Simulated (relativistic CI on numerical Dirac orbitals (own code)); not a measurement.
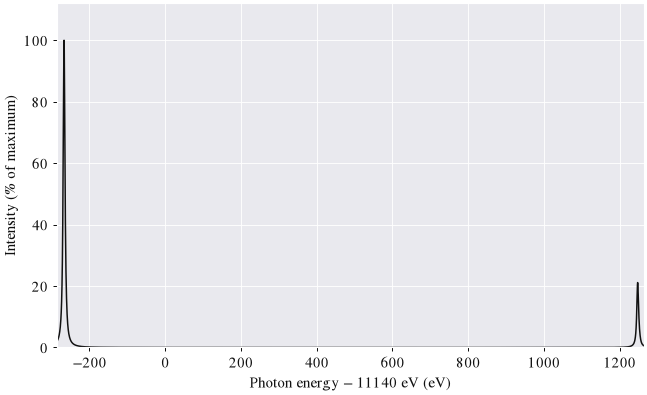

L₂,₃ X-ray absorption of Os³⁺ (osmium, Z = 76), [Xe] 4f¹⁴ 5d⁵, in a field of Td symmetry with 10Dq = −30,550 cm⁻¹. Multiplet model: relativistic Dirac–Coulomb–Breit theory, one configuration a step, Slater integrals scaled by 0.9, 80 K, Voigt broadening (Lorentzian 5 eV, Gaussian 1 eV full widths), computed with a radial Dirac CI code.

### What does the spectrum show?

The main maxima lie at 10872.9 eV (100) and 12387.5 eV (21), heights in % of the largest; the centroid is at 11140.4 eV. The lower edge holds 0.82 of the intensity (branching ratio, edges parted at 11637 eV), and the core spin-orbit splitting of the orbitals is 1550 eV. The ground state has S = 0.61.

Known limits: free-ion energies, so absolute edge positions are off by a few eV from solids.
